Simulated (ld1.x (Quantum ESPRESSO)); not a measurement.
**Sc: pseudopotential generation (part 2 of 2)**

The same run, continued: scandium (Sc, Z = 21), core [Ar], reference valence 3d1 4s2 4p0, valence charge 3. Method: TM potential, PBE, scalar-relativistic, made with ld1.x (Quantum ESPRESSO) 7.5.

### Output of the test run (extracts), continued
```
     ---------------------- Testing the pseudopotential ----------------------

     Sc
     scalar relativistic calculation

     atomic number is 21.00   valence charge is  3.00
     dft =PBE   lsd =0 sic =0 latt =0  beta=0.20 tr2=1.0E-14
     mesh =1173 r(mesh) = 100.03074 xmin = -7.00 dx = 0.01250

     n l     nl             e AE (Ry)        e PS (Ry)    De AE-PS (Ry)
     3 2     3D   1( 1.00)       -0.32086       -0.32673        0.00587  !
     1 0     4S   1( 1.00)       -0.35816       -0.35775       -0.00041
     2 1     4P   1( 1.00)       -0.14936       -0.14974        0.00038

     eps = 7.6E-15  iter = 21

     Etot =   -1527.910635 Ry,    -763.955318 Ha,  -20788.283225 eV
     Etotps =    -2.967720 Ry,      -1.483860 Ha,     -40.377888 eV
     dEtot_ae =       0.204262 Ry
     dEtot_ps =       0.204094 Ry,   Delta E=       0.000168 Ry

     Ekin =       5.331511 Ry,       2.665756 Ha,      72.538908 eV
     Encl =      -5.198714 Ry,      -2.599357 Ha,     -70.732101 eV
     Ehrt =       2.429971 Ry,       1.214986 Ha,      33.061446 eV
     Ecxc =      -1.028994 Ry,      -0.514497 Ha,     -14.000172 eV
     Epseu=      -4.501496 Ry,      -2.250748 Ha,     -61.245968 eV

     ---------------------- End of pseudopotential test ----------------------

     ---------------------- Testing the pseudopotential ----------------------

     Sc
     scalar relativistic calculation

     atomic number is 21.00   valence charge is  3.00
     dft =PBE   lsd =0 sic =0 latt =0  beta=0.20 tr2=1.0E-14
     mesh =1173 r(mesh) = 100.03074 xmin = -7.00 dx = 0.01250

     n l     nl             e AE (Ry)        e PS (Ry)    De AE-PS (Ry)
     3 2     3D   1( 1.00)       -0.39726       -0.40512        0.00786  !
     1 0     4S   1( 0.00)       -0.40093       -0.39538       -0.00555  !
     2 1     4P   1( 2.00)       -0.18429       -0.18349       -0.00080

     eps = 9.4E-15  iter = 15

     Etot =   -1527.697869 Ry,    -763.848934 Ha,  -20785.388386 eV
     Etotps =    -2.757394 Ry,      -1.378697 Ha,     -37.516258 eV
     dEtot_ae =       0.417029 Ry
     dEtot_ps =       0.414420 Ry,   Delta E=       0.002609 Ry

     Ekin =       5.572076 Ry,       2.786038 Ha,      75.811957 eV
     Encl =      -4.992123 Ry,      -2.496061 Ha,     -67.921287 eV
     Ehrt =       2.266253 Ry,       1.133126 Ha,      30.833938 eV
     Ecxc =      -0.979380 Ry,      -0.489690 Ha,     -13.325147 eV
     Epseu=      -4.624220 Ry,      -2.312110 Ha,     -62.915720 eV

     ---------------------- End of pseudopotential test ----------------------
```

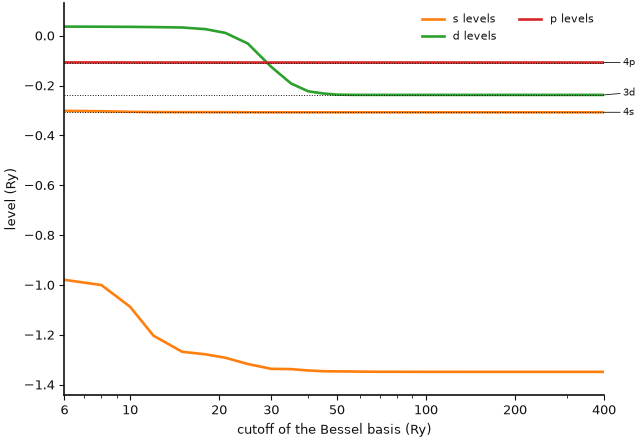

Figure 1. The pseudo-atom Hamiltonian at the reference potential is diagonalised in spherical Bessel functions (20 bohr box) up to the cutoff. Curves: the lowest levels of each channel that holds a bound state. Dotted lines: the all-electron valence levels.

- Ghost states: ghost state below the valence levels: s at -18.3 eV. A ghost is a state of the pseudo-atom that lies below a valence level of its channel, or is bound in a channel without one, and matches no all-electron valence level; bound levels above the valence ones can be real empty states. In Ry: s -1.35.
- All-electron valence levels: 4s: -0.31 Ry; 3d: -0.24 Ry; 4p: -0.11 Ry.
- Onset of the ghost: the lowest s curve lies clearly below the lowest valence level of its channel already at the lowest cutoff, 6 Ry, and ends at -1.35 Ry.

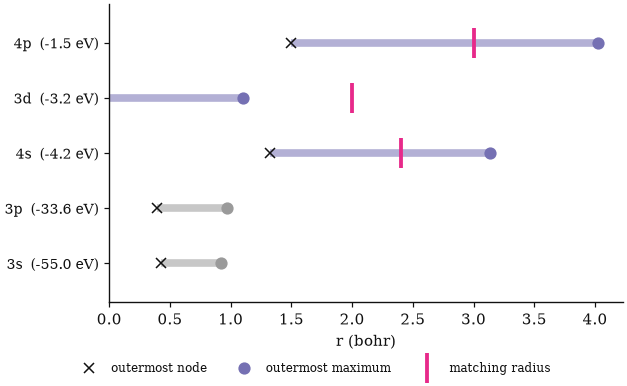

Figure 2. Outer shells of the all-electron reference atom: each bar runs from the outermost node (or the nucleus) to the outermost maximum of u(r); the tick is the radius chosen for the pseudo-wave. Shells without a tick have no pseudo-wave of their own. Levels, nodes and maxima are from ld1.x, scalar-relativistic.

- Radii against the shells: 4s: 2.40 bohr, between node and maximum; 3d: 2.00 bohr, outside the maximum; 4p: 3.00 bohr, between node and maximum.

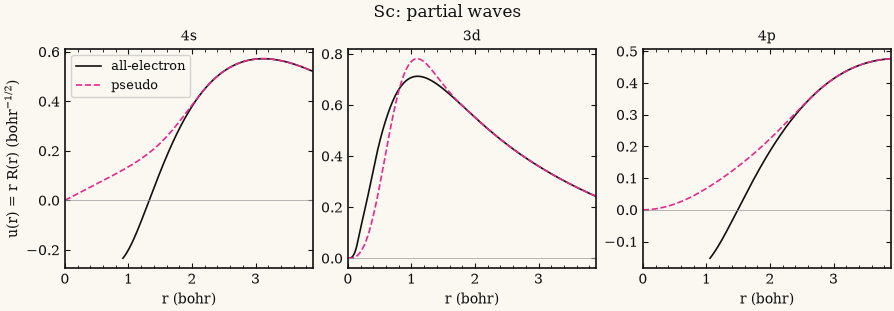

Figure 3. All-electron valence functions (solid) with their pseudo partners (dashed). The innermost oscillations of some all-electron curves aren't drawn. Reference configuration 3d1 4s2 4p0.

- Matching radii: 4s at 2.40 bohr; 3d at 2.00 bohr; 4p at 3.00 bohr. The curves merge smoothly, so the plot gives these only roughly.
- Nodes of the pseudo-waves: 4s has no node; 3d has no node; 4p has no node.
- Cutoffs needed: 45 Ry (loose) and 55 Ry (tight), as the cutoffs, on a coarse ladder, from which the occupation-weighted sum of valence levels, in a spherical-Bessel basis at the reference potential, stays within 10 and 1 mRy of its value at 400 Ry. The potential isn't sound: its ghost test gives ghost state below the valence levels: s at -18.3 eV.

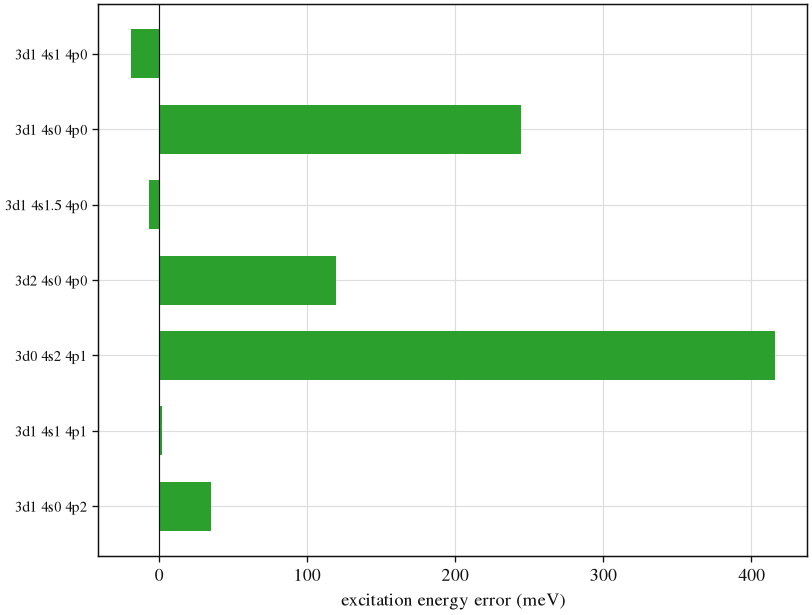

Figure 4. Errors, all-electron minus pseudo, of the energies of valence configurations relative to the unpolarised reference 3d1 4s2 4p0.

- Worst configuration: 3d0 4s2 4p1 (neutral): the error is +416 meV on an all-electron energy of +3.46 eV relative to the reference, or 12 %.
- Errors in meV: 3d1 4s1 4p0: -19; 3d1 4s0 4p0: +244; 3d1 4s1.5 4p0: -6.3; 3d2 4s0 4p0: +120; 3d0 4s2 4p1: +416; 3d1 4s1 4p1: +2.3; 3d1 4s0 4p2: +35.

### Key numbers

- outcome: generated, with a ghost state
- cutoffs needed: 45 Ry and 55 Ry (the cutoffs, on a coarse ladder, from which the occupation-weighted sum of valence levels, in a spherical-Bessel basis at the reference potential, stays within 10 and 1 mRy of its value at 400 Ry); ghost states and empty shells don't enter this sum
- ghost test: ghost state below the valence levels: s at -18.3 eV (spherical-Bessel basis up to 400 Ry, 20 bohr box)
- largest excitation error: +416 meV (all-electron minus pseudo) for 3d0 4s2 4p1, out of 7 test configurations
- range over which the phases arctan(r u′/u) at the test radius agree within 0.05 rad (a looser test near the poles than one of phase shifts): s: between about -0.7 and 0.4 Ry; p: up to about 1.3 Ry; d: up to about 0.2 Ry
- wall time: 1.1 s

### Remarks

The potential has a bound ghost state, so it can't be used as it stands. An excitation error of 416 meV in its own tests makes this a poorly transferable potential.
